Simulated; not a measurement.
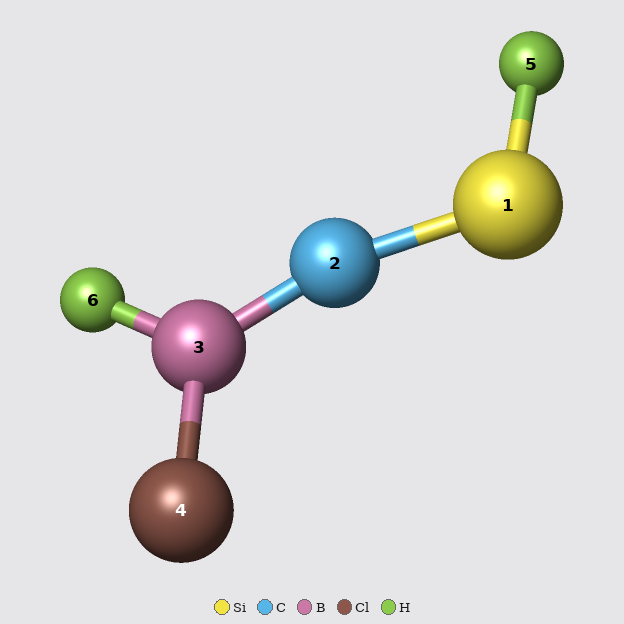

Computed geometry: PBE-D4/def2-SVP optimisation. No frequency run is at hand to confirm it as a minimum.

Give the bond lengths.

```csv
bond,length (Å)
Si1–C2,1.701
Si1–H5,1.514
C2–B3,1.481
B3–Cl4,1.770
B3–H6,1.221
```

Run time: the run behind this (6 atoms in its input) needed 22 s of wall time on 2 threads of Arm Neoverse V2. The host was shared, so the time is rough. The program was a development build.
